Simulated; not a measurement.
## Geometry relaxation, with input and output: ThCo (part 1 of 2)

System: ThCo (Cmcm, 4 atoms in the cell).
Method: DFT PBEsol, scalar-relativistic, plane waves, PAW, spin-polarised.

It belongs to a series of runs on one base structure; here: volume 19.996 Å³/atom. Figures and captions count atoms from 1; the log counts them from 0 in places.

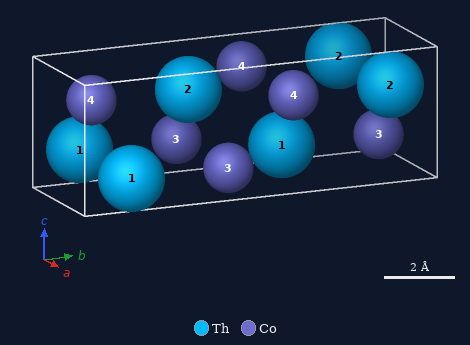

The input geometry (spheres-only view of the cell 2 times as large as that of the calculation, set on its symmetry axes, seen slightly off an axis; atoms are numbered from 1 in the order of the input).

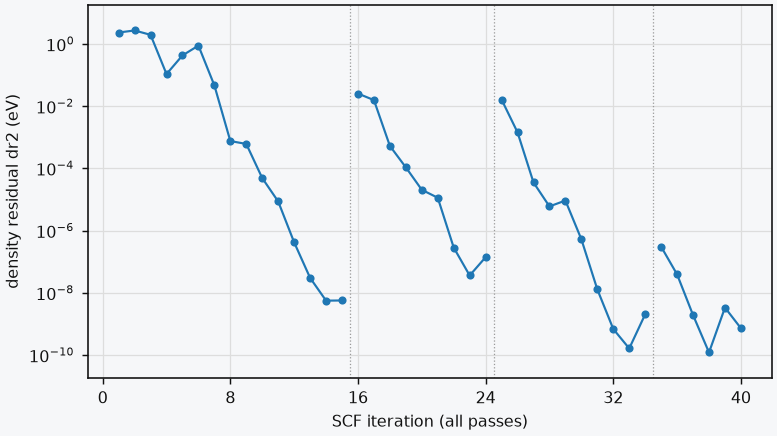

Convergence of the self-consistent field: density residual dr2 against the SCF iteration. The dotted lines part the SCF passes of the relaxation: geometry steps, rejected trials and re-solves on a re-selected basis. The passes take 15, 9, 10 and 6 iterations.

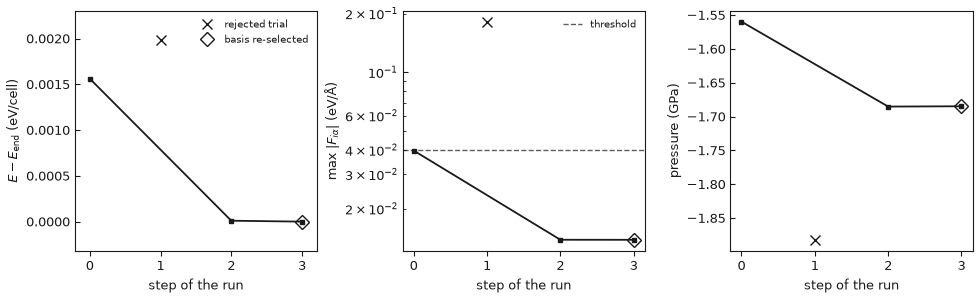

Progress of the relaxation, step by step (the first geometry is step 0 here and step 1 in the log). The energy falls by 1.6 meV per cell of the calculation in 2 geometry steps. The largest force component goes from 0.04 to 0.014 eV/Å. Pressure: −1.56 GPa at the start and −1.68 GPa at the end. The line search rejected the trial step at point 1 (counted from 0) and went back. No atom moves by more than 0.005 Å relative to the cell. Distances before and after: Th1–Co3 3.060 → 3.042 Å, Th1–Co4 2.720 → 2.725 Å. The space group stays Cmcm (No. 63). A last SCF at the same geometry on a re-selected plane-wave basis shifts the energy by next to nothing (0.0 meV per cell of the calculation). (Atoms are counted from 1 in the order of the input.)

The input and output of the run follow.

Input
```yaml
crystal:
  lattice:
    - [1.8439320341, -5.5619484883, 0.0]
    - [1.8439320341, 5.5619484883, 0.0]
    - [0.0, 0.0, 3.8993595405]
  atoms:
    - { symbol: Th, position: [0.8675051213, 0.1324948787, 0.25] }
    - { symbol: Th, position: [0.1324948787, 0.8675051213, 0.75] }
    - { symbol: Co, position: [0.5924384441, 0.4075615559, 0.25], spin: 0.05 }
    - { symbol: Co, position: [0.4075615559, 0.5924384441, 0.75], spin: 0.05 }
basis:
  ecutwfc: 420
  ecutrho_ratio: 4
kpoints:
  mp_grid: { grid: [6, 6, 6] }
hamiltonian:
  xc: pbesol
scf:
  occupations: { method: gaussian, width: 0.05 }
output:
  forces: true
  stress: true
  eigenvalues: true
  populations: true
magnetization:
  spin_polarized: true
relax:
  f_tol: 0.04
  max_steps: 40
  cell: { stress_tol: 0.4, fix: [volume] }
```

Launched with:
```bash
dft run input.yaml --threads 4 --pin off --max-ram 4096MiB --backend cpu --events-out ev --progress --plain --runs-dir out
```

Output
```
Th: projections on atomic orbitals take those of the free atom [Xe 4f14 5d10] 5f0 6s2 6p6 6d2 7s2, of charge +0.00 (hamiltonian.pseudopotentials.projection_atoms); the dataset's partial waves leave at most 9.8e-5 of an orbital's norm unspanned inside its sphere
Engine: dft, aarch64-unknown-linux-gnu
Pseudopotentials: kind: paw
Pseudopotential: Th, paw, valence charge 12, recommended cutoff 420 eV (normal), Th.paw
Pseudopotential: Co, paw, valence charge 17, recommended cutoff 420 eV (normal), Co.paw
Functional definition: PBEsol
  exchange = pbesol_x
  correlation = pbesol_c
Crystal: 4 atoms, lattice volume = 79.983 Å³
Basis set: ecut = 420 eV, 1565 PW (Γ), exchange–correlation on 80×80×54 points (8 copies of the dense FFT grid, shifted against one another)
Bands: 35, of which v1, the nominal top of the filled ones, is band 29 counted from 1 (28 counted from 0)
Symmetry: 8 space group operations
Space group: Cmcm (ITA 63), of the structure as read, at distance tolerance 4.3e-5 Å
Magnetic group: BNS 63.457 (UNI 555), of the structure as read, at distance tolerance 4.3e-5 Å
k-points: 52 of 216
Non-local potential: Th, projectors of the file, l = 0: 3, l = 1: 2, l = 2: 2, l = 3: 3
Non-local potential: Co, projectors of the file, l = 0: 3, l = 1: 2, l = 2: 3, l = 3: 1
PAW form: soft (Blöchl's): semilocal exchange-correlation on the pseudo side does not see the compensation charge
PAW frozen core: Th, regenerated for the run's functional, and the local potential with it (the file was generated under x = pbe(κ = 0.804, μ = 0.2195149727645171), c = pbe(β = 0.06672455060314922))
PAW frozen core: Co, regenerated for the run's functional, and the local potential with it (the file was generated under x = pbe(κ = 0.804, μ = 0.2195149727645171), c = pbe(β = 0.06672455060314922))
PAW one-centre angular grid: Th, 590 points (default); XC on 64 Gauss nodes
PAW one-centre angular grid: Co, 590 points (default); XC on 64 Gauss nodes
Initial density: superposition of atomic densities (chi_scale 0.1, normalization cell)
Starting moments: Σ|m| = 0.1 μB on 2 of 4 sites
Initial wavefunctions: pseudopotential atomic-orbital guess
Functional: x = pbesol(κ = 0.804, μ = 0.12345679012345678), c = pbesol(β = 0.046)
SCF iter   1: F=—  HF=-36295.765934 eV  |F-HF|=—  |Δ(HF+E_count)|=         —  Δρ=2.18e-2 (↑2.18e-2 ↓2.17e-2)  dr2=2.34e0  dr2_m=9.05e-5  M=0.071 μB ∫|m|=0.106 μB  β_m=0.30  ethr=3.10e-3  ⟨swp⟩=6.3  Hψ=14643  notcnv=0
Mixer restart at iter 1: flushing history
preconditioner: auto → Kerker (q_TF=auto, 2.586 Å⁻¹)  [metal: Δε(μ)=0.007 eV  Ē_g=7.952 eV  σ=0.050 eV  W_gap=0.08  n_scr=26 (ndim 8)  ℏωp=25.6 eV  f_vac=0.000  D(μ)=4.00/eV (n_scr^D=38)]
spin=Collinear: Kerker preconditioning applied to the charge; magnetization (m = ρ↑ − ρ↓) channel mixes plain (no charge-response kernel on spin).
SCF iter   2: F=—  HF=-36296.545075 eV  |F-HF|=—  |Δ(HF+E_count)|=   7.79e-1  Δρ=2.05e-2 (↑1.99e-2 ↓2.05e-2)  dr2=2.72e0  dr2_m=2.61e-4  M=0.055 μB ∫|m|=0.097 μB  β_m=0.65  ethr=3.10e-3  ⟨swp⟩=2.2  Hψ=4953  notcnv=0  defer=120
SCF iter   3: F=—  HF=-36298.806971 eV  |F-HF|=—  |Δ(HF+E_count)|=    2.26e0  Δρ=1.70e-2 (↑1.57e-2 ↓1.70e-2)  dr2=1.97e0  dr2_m=5.80e-4  M=0.038 μB ∫|m|=0.084 μB  β_m=0.76  ethr=3.10e-3  ⟨swp⟩=3.0  Hψ=5684  notcnv=0  defer=120
SCF iter   4: F=—  HF=-36299.506770 eV  |F-HF|=—  |Δ(HF+E_count)|=   7.00e-1  Δρ=4.57e-3 (↑3.69e-3 ↓4.57e-3)  dr2=1.08e-1  dr2_m=4.82e-4  M=0.012 μB ∫|m|=0.054 μB  β_m=0.77  ethr=3.10e-3  ⟨swp⟩=3.4  Hψ=6822  notcnv=0  defer=129
SCF iter   5: F=—  HF=-36299.477165 eV  |F-HF|=—  |Δ(HF+E_count)|=         —  Δρ=1.48e-2 (↑1.48e-2 ↓1.33e-2)  dr2=4.29e-1  dr2_m=4.85e-4  M=0.004 μB ∫|m|=0.032 μB  β_m=0.77  ethr=1.86e-4  ⟨swp⟩=4.4  Hψ=7770  notcnv=0  defer=130
Mixer restart at iter 5: flushing history
SCF iter   6: F=—  HF=-36299.622888 eV  |F-HF|=—  |Δ(HF+E_count)|=   1.46e-1  Δρ=2.22e-2 (↑2.11e-2 ↓2.22e-2)  dr2=8.87e-1  dr2_m=2.46e-4  M=0.001 μB ∫|m|=0.016 μB  β_m=0.50  ethr=1.86e-4  ⟨swp⟩=4.1  Hψ=9237  notcnv=0  defer=129  recentre
SCF iter   7: F=—  HF=-36299.608032 eV  |F-HF|=—  |Δ(HF+E_count)|=   1.49e-2  Δρ=4.89e-3 (↑4.89e-3 ↓4.00e-3)  dr2=4.66e-2  dr2_m=1.59e-4  M=0.002 μB ∫|m|=0.022 μB  β_m=0.59  ethr=1.86e-4  ⟨swp⟩=3.9  Hψ=8182  notcnv=0  defer=125
SCF iter   8: F=—  HF=-36299.617089 eV  |F-HF|=—  |Δ(HF+E_count)|=   9.06e-3  Δρ=9.11e-4 (↑5.10e-4 ↓9.11e-4)  dr2=7.57e-4  dr2_m=4.39e-5  M=0.001 μB ∫|m|=0.011 μB  β_m=0.79  ethr=8.03e-5  ⟨swp⟩=2.5  Hψ=5887  notcnv=0  defer=126
SCF iter   9: F=—  HF=-36299.617897 eV  |F-HF|=—  |Δ(HF+E_count)|=   8.08e-4  Δρ=6.20e-4 (↑3.78e-4 ↓6.20e-4)  dr2=6.12e-4  dr2_m=1.18e-5  M=0.000 μB ∫|m|=0.005 μB  β_m=0.90  ethr=1.30e-6  ⟨swp⟩=2.0  Hψ=4818  notcnv=0  defer=126
SCF iter  10: F=—  HF=-36299.617962 eV  |F-HF|=—  |Δ(HF+E_count)|=   6.48e-5  Δρ=1.97e-4 (↑1.97e-4 ↓1.12e-4)  dr2=4.88e-5  dr2_m=1.44e-6  M=0.000 μB ∫|m|=0.002 μB  β_m=0.95  ethr=1.05e-6  ⟨swp⟩=2.0  Hψ=4882  notcnv=0  defer=126
SCF iter  11: F=—  HF=-36299.617989 eV  |F-HF|=—  |Δ(HF+E_count)|=   2.75e-5  Δρ=7.70e-5 (↑7.70e-5 ↓4.52e-5)  dr2=8.65e-6  dr2_m=1.96e-7  M=-0.000 μB ∫|m|=0.001 μB  β_m=0.97  ethr=8.42e-8  ⟨swp⟩=2.1  Hψ=4775  notcnv=0  defer=128
SCF iter  12: F=—  HF=-36299.617994 eV  |F-HF|=—  |Δ(HF+E_count)|=   4.59e-6  Δρ=1.70e-5 (↑1.70e-5 ↓7.57e-6)  dr2=4.19e-7  dr2_m=1.86e-8  M=-0.000 μB ∫|m|=0.000 μB  β_m=0.99  ethr=1.49e-8  ⟨swp⟩=2.0  Hψ=4785  notcnv=0  defer=126
SCF iter  13: F=—  HF=-36299.617994 eV  |F-HF|=—  |Δ(HF+E_count)|=   1.40e-7  Δρ=4.49e-6 (↑4.49e-6 ↓2.72e-6)  dr2=3.02e-8  dr2_m=6.04e-10  M=-0.000 μB ∫|m|=0.000 μB  β_m=0.99  ethr=7.23e-10  ⟨swp⟩=2.0  Hψ=4807  notcnv=0  defer=126
SCF iter  14: F=—  HF=-36299.617994 eV  |F-HF|=—  |Δ(HF+E_count)|=   1.89e-9  Δρ=1.60e-6 (↑1.28e-6 ↓1.60e-6)  dr2=5.60e-9  dr2_m=1.98e-11  M=-0.000 μB ∫|m|=0.000 μB  β_m=1.00  ethr=5.21e-11  ⟨swp⟩=2.0  Hψ=4957  notcnv=0  defer=126
SCF iter  15: F=-36299.617994 eV  HF=-36299.617994 eV  |F-HF|=5.15e-9  |Δ(HF+E_count)|=   2.07e-9  Δρ=1.54e-6 (↑1.42e-6 ↓1.54e-6)  dr2=5.68e-9  dr2_m=2.61e-12  M=0.000 μB ∫|m|=0.000 μB  ethr=9.66e-12  ⟨swp⟩=10.9  Hψ=13288  notcnv=0
WARN: the starting moments were not kept: the SCF closed with an absolute magnetisation of 3.9e-6 μB, where they sum to 0.1 μB in size (2 sites). That is at most 0.1 of that sum. Measured as dr2_m measures the in/out step, that magnetisation stands 6.7e-12 eV from none, at or under the dr2_threshold of 1.0e-7 eV: it is no larger than a step whose dr2_m would equal this threshold. The system may hold no moment; this SCF shows only that its start led to no more than that. To try another start: raise the starting moments (crystal.atoms[].spin, magnetization.per_species, magnetization.initial_magnetization, or on a non-collinear deck that types none of these the spinor_matrix: blocks that start its atoms; where the total moment is fixed, keep their sum and leave initial_magnetization as it is; typed ones take the place of any that the run laid by itself, positive ones on a crystal's lanthanoids without a Hubbard term where scf.initial_density.shell_occupations: [] is typed) or, if the notice of its spin-set hold's release reads "site moments contracting" or "site moments show no strong build", lengthen the hold (scf.mixing.spin_hold: { on: { confirm: 4 } }). Each may lead to a state that holds a moment. A second SCF, from the converged charge density, with the starting moments and any scf.initial_density.shell_occupations laid on it anew, would have followed, and was not run: the deck does not ask for one (magnetization.retry_lost_moments is false, the default). To let it run, set magnetization.retry_lost_moments: true and run the deck again, where that key's refused combinations let it; where memory then withholds it, that run's warning says so.
SCF 1 converged in 15 iterations: F = -36299.617994 eV  dr2 = 5.68e-9
  greatest PAW one-centre occupation: 1.001 electrons in one spin orbital (limit 2), on the Co atom at site 3 (counted from 0), in its partial waves of l = 1
relax step   1: F+E_penalty+E_count = -36299.61799387 eV  Δ(F+E_penalty+E_count) = +0.000e0 eV  max|allowed force component| = 3.971e-2 eV/Å  Δτ_max = 0.0000 Å  P = -1.560 GPa  Ω = 79.983 Å³  fix = [volume]  reactions: volume -1.560 GPa  (15 SCF iters, dr2 threshold 1.00e-7 eV, accepted)
Initial density: handed on by an earlier stage of this run
Starting moments: Σ|m| = 0.1 μB on 2 of 4 sites; this step starts from the density that it was given
Initial wavefunctions: those handed on with the density
iter 1 solved again at ethr=4.37e-5 eV; its pass at ethr=3.10e-3 eV (dr2=2.53e-2 eV) is discarded
SCF iter   1: F=—  HF=-36299.622021 eV  |F-HF|=—  |Δ(HF+E_count)|=         —  Δρ=1.39e-3 (↑1.39e-3 ↓1.39e-3)  dr2=2.55e-2  dr2_m=6.24e-6  M=0.000 μB ∫|m|=0.000 μB  β_m=0.30  ethr=4.37e-5  ⟨swp⟩=1.1  Hψ=20350  notcnv=0
preconditioner: auto → Kerker (q_TF=auto, 2.586 Å⁻¹)  [metal: Δε(μ)=0.020 eV  Ē_g=8.075 eV  σ=0.050 eV  W_gap=0.22  n_scr=26 (ndim 8)  ℏωp=25.6 eV  f_vac=0.000  D(μ)=1.75/eV (n_scr^D=12)]
spin=Collinear: Kerker preconditioning applied to the charge; magnetization (m = ρ↑ − ρ↓) channel mixes plain (no charge-response kernel on spin).
SCF iter   2: F=—  HF=-36299.620029 eV  |F-HF|=—  |Δ(HF+E_count)|=   1.99e-3  Δρ=1.06e-3 (↑1.05e-3 ↓1.06e-3)  dr2=1.57e-2  dr2_m=3.07e-6  M=0.000 μB ∫|m|=0.000 μB  β_m=0.65  ethr=4.37e-5  ⟨swp⟩=1.0  Hψ=3640  notcnv=0
SCF iter   3: F=—  HF=-36299.617506 eV  |F-HF|=—  |Δ(HF+E_count)|=   2.52e-3  Δρ=5.96e-4 (↑5.94e-4 ↓5.96e-4)  dr2=5.27e-4  dr2_m=5.13e-8  M=-0.000 μB ∫|m|=0.000 μB  β_m=0.55  ethr=2.70e-5  ⟨swp⟩=2.0  Hψ=5512  notcnv=0
SCF iter   4: F=—  HF=-36299.617579 eV  |F-HF|=—  |Δ(HF+E_count)|=   7.30e-5  Δρ=1.53e-4 (↑1.51e-4 ↓1.53e-4)  dr2=1.08e-4  dr2_m=4.29e-8  M=-0.000 μB ∫|m|=0.000 μB  β_m=0.66  ethr=9.09e-7  ⟨swp⟩=2.0  Hψ=6442  notcnv=0
SCF iter   5: F=—  HF=-36299.617553 eV  |F-HF|=—  |Δ(HF+E_count)|=   2.58e-5  Δρ=9.55e-5 (↑9.53e-5 ↓9.55e-5)  dr2=2.05e-5  dr2_m=8.08e-10  M=-0.000 μB ∫|m|=0.000 μB  β_m=0.83  ethr=1.86e-7  ⟨swp⟩=2.0  Hψ=4980  notcnv=0
SCF iter   6: F=—  HF=-36299.617559 eV  |F-HF|=—  |Δ(HF+E_count)|=   6.51e-6  Δρ=7.35e-5 (↑7.34e-5 ↓7.35e-5)  dr2=1.14e-5  dr2_m=3.16e-11  M=-0.000 μB ∫|m|=0.000 μB  β_m=0.91  ethr=3.54e-8  ⟨swp⟩=2.2  Hψ=6556  notcnv=0
SCF iter   7: F=—  HF=-36299.617569 eV  |F-HF|=—  |Δ(HF+E_count)|=   9.78e-6  Δρ=8.92e-6 (↑8.90e-6 ↓8.92e-6)  dr2=2.85e-7  dr2_m=2.82e-13  M=-0.000 μB ∫|m|=0.000 μB  β_m=0.96  ethr=1.97e-8  ⟨swp⟩=2.0  Hψ=4944  notcnv=0
SCF iter   8: F=—  HF=-36299.617570 eV  |F-HF|=—  |Δ(HF+E_count)|=   6.17e-7  Δρ=3.14e-6 (↑3.14e-6 ↓3.14e-6)  dr2=3.61e-8  dr2_m=9.91e-15  M=-0.000 μB ∫|m|=0.000 μB  β_m=0.95  ethr=4.91e-10  ⟨swp⟩=2.1  Hψ=6586  notcnv=0
SCF iter   9: F=-36299.617570 eV  HF=-36299.617570 eV  |F-HF|=1.21e-7  |Δ(HF+E_count)|=   7.79e-8  Δρ=7.04e-6 (↑7.04e-6 ↓7.04e-6)  dr2=1.40e-7  dr2_m=4.07e-15  M=-0.000 μB ∫|m|=0.000 μB  ethr=6.22e-11  ⟨swp⟩=2.6  Hψ=10778  notcnv=0
the starting moments were not kept: the SCF closed with an absolute magnetisation of 9.6e-8 μB, where they sum to 0.1 μB in size (2 sites). That is at most 0.1 of that sum. Measured as dr2_m measures the in/out step, that magnetisation stands 3.7e-15 eV from none, at or under the dr2_threshold of 4.0e-7 eV: it is no larger than a step whose dr2_m would equal this threshold.
SCF 2 converged in 9 iterations: F = -36299.617570 eV  dr2 = 1.40e-7
relax step   2: F+E_penalty+E_count = -36299.61756985 eV  Δ(F+E_penalty+E_count) = +4.240e-4 eV  max|allowed force component| = 1.819e-1 eV/Å  Δτ_max = 0.0211 Å  P = -1.882 GPa  Ω = 79.983 Å³  energy of the carried Pulay correction = -4.170e-6 eV  fix = [volume]  (9 SCF iters, dr2 threshold 4.00e-7 eV, rejected (line search))
iter 1 solved again at ethr=2.93e-5 eV; its pass at ethr=3.10e-3 eV (dr2=1.70e-2 eV) is discarded
```

Timing: a run of the PBEsol fixed-volume relaxation behind this (4 atoms in its input) took 53 s of wall time on 4 threads (processor not recorded). The program was a development build.
